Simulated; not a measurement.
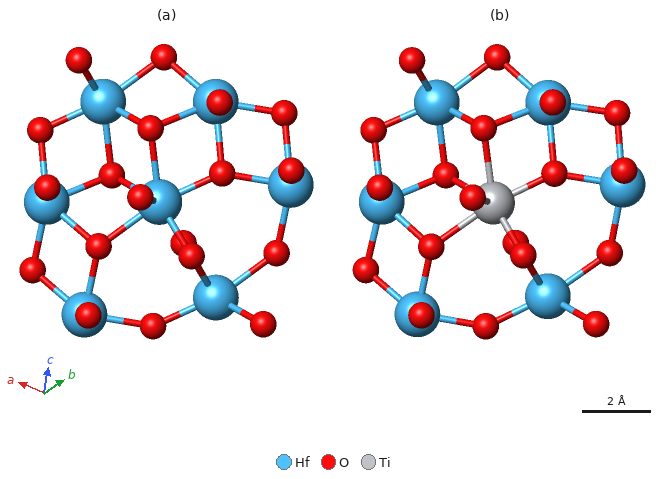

Left: perfect HfO$_{2}$. Right: the same region with one point defect, after relaxing the atoms in a supercell of 96 sites. Style: ball-and-stick. Shown: the atoms within 5.4 Å of one point, in a slice 4.2 Å thick across the line of sight, from a free direction.

Level of theory: DFT, PBEsol, PAW, plane waves. Set-up: plane-wave cutoff 420 eV; k-point mesh 1 × 1 × 1; mesh shifted by (0.25, 0.25, 0.25); collinear spin. Fermi-Dirac smearing of 0.01 eV. A uniform background neutralises the charged cell. The axes drawn are those of the host's conventional cell.

Which defect is it?

A hafnium atom is replaced by titanium.

The charge state of the cell is −1.

How does the lattice respond?

In the host the Hf atom has 7 O at 2.04 to 2.23 Å; the Ti atom ends with 7 O at 2.00 to 2.26 Å. Of the host's atoms, a hafnium atom moves furthest from its site, by 0.06 Å. The cell's net moment is 1.00 μB.

Limits of the set-up: the cell is charged, on a uniform background, and energies carry no finite-size correction.

The PBEsol relaxation behind this (96 atoms in its input) needed 9.3 s on one NVIDIA GB200 GPU, with 8 threads of Arm Neoverse V2. The command was `dft run in.yaml --threads 8 --pin off --max-ram 118750MiB --runs-dir r --events-out ev --progress --plain --backend cuda --devices 0, --max-vram 170GiB`. The machine was shared, and the program was a development build.
